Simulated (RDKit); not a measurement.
# C6H10: single-point calculation

The run: single-point calculation of C6H10 (cyclopentene, 4-methyl-), SMILES CC1CC=CC1. Method and program: MMFF94 (RDKit 2026.09.1).

The geometry comes from this level: PBE0-D4/def2-TZVP.

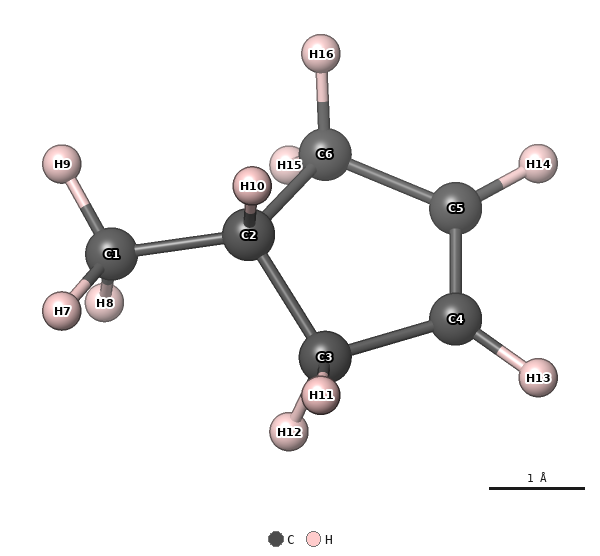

*The structure as given in the input (ball-and-stick view, seen at a tilt; atoms are numbered from 1 in the order of the input).*

Bond lengths as drawn: C–C 1.33 to 1.54 Å and C–H 1.08 to 1.10 Å.

Input (run.py):
```python
import json
import numpy as np
from rdkit import Chem
from rdkit.Chem import AllChem
from rdkit.Chem import rdDetermineBonds

m = Chem.MolFromXYZFile("mol.xyz")
rdDetermineBonds.DetermineBonds(m, charge=0)
print("perceived SMILES:", Chem.MolToSmiles(Chem.RemoveHs(m)))
symbols = [a.GetSymbol() for a in m.GetAtoms()]
start = m.GetConformer().GetPositions().copy()

props = AllChem.MMFFGetMoleculeProperties(m, mmffVariant="MMFF94")
ff = AllChem.MMFFGetMoleculeForceField(m, props)
e = ff.CalcEnergy()
g = np.array(ff.CalcGrad()).reshape(-1, 3)
print(f"MMFF94 energy {e:.5f} kcal/mol, gradient norm {np.linalg.norm(g):.4f} kcal/mol/angstrom")
print("atom  type  charge   gradient")
for i, a in enumerate(symbols):
    print(f"{a:<2}{i + 1:<3} {props.GetMMFFAtomType(i):4d} {props.GetMMFFPartialCharge(i):8.4f}  " + " ".join(f"{c:9.4f}" for c in g[i]))
names = ["Bond", "Angle", "StretchBend", "Oop", "Torsion", "VdW", "Ele"]
terms = []
for name in names:
    for other in names:
        getattr(props, f"SetMMFF{other}Term")(other == name)
    terms.append(AllChem.MMFFGetMoleculeForceField(m, props).CalcEnergy())
    print(f"{name:<12} {terms[-1]:11.5f} kcal/mol")
json.dump(dict(symbols=symbols, start=start.tolist(), energy=e, gradient=g.tolist(), charges_other=[props.GetMMFFPartialCharge(i) for i in range(len(symbols))], atom_types=[str(props.GetMMFFAtomType(i)) for i in range(len(symbols))], energy_term_names=names, energy_terms=terms), open("results.json", "w"))
```

File mol.xyz:
```
16

C     -0.353250    -0.602090     1.797590
C      0.222360     0.136710     0.606370
C      0.903560    -0.766630    -0.438180
C      0.656110    -0.047370    -1.730800
C     -0.276270     0.889700    -1.600170
C     -0.806460     0.952040    -0.198580
H      0.419980    -1.158550     2.333980
H     -1.117170    -1.317470     1.478020
H     -0.818730     0.086610     2.507700
H      0.981470     0.842240     0.963270
H      1.965030    -0.923220    -0.224410
H      0.442580    -1.764310    -0.461850
H      1.153400    -0.304480    -2.659100
H     -0.651700     1.509830    -2.406160
H     -1.804500     0.494160    -0.146990
H     -0.916430     1.972840     0.179310
```

Run on 1 thread of Intel Xeon @ 2.50GHz (Skylake/Cascade Lake), 12 GiB of memory available, shared host.

Launched with:
```bash
python run.py
```

Log:
```
perceived SMILES: CC1CC=CC1
MMFF94 energy 12.25049 kcal/mol, gradient norm 34.1166 kcal/mol/angstrom
atom  type  charge   gradient
C 1      1   0.0000     2.7192    2.5570    1.1014
C 2      1   0.0000    -7.6548   -9.0404   10.1669
C 3      1   0.1382     6.3710   10.1214   -2.6029
C 4      2  -0.2882   -10.9436   10.8031   -1.6883
C 5      2  -0.2882    10.2906  -10.5598   -4.6759
C 6      1   0.1382     9.7462    6.7185   -3.0768
H 7      5   0.0000    -1.8349    0.1917    0.6643
H 8      5   0.0000     0.6207    0.6554   -0.2695
H 9      5   0.0000     0.2565   -1.9118    0.3712
H 10     5   0.0000    -1.3577   -0.8178   -3.8239
H 11     5   0.0000    -1.1206   -5.6901    0.5230
H 12     5   0.0000     0.7465   -2.3953    2.4854
H 13     5   0.1500     0.8054   -0.8443   -1.7292
H 14     5   0.1500    -1.0553    1.0367   -1.4622
H 15     5   0.0000    -2.0104    0.3868    2.8715
H 16     5   0.0000    -5.5788   -1.2109    1.1450
Bond             0.84708 kcal/mol
Angle            7.63318 kcal/mol
StretchBend     -0.28657 kcal/mol
Oop              0.00953 kcal/mol
Torsion         -4.22824 kcal/mol
VdW              3.13416 kcal/mol
Ele              5.14136 kcal/mol
```

Summary:

- outcome: converged
- total energy: 0.019522 hartree
- largest force: 0.677 eV/Å
- peak memory: 0.074 GiB
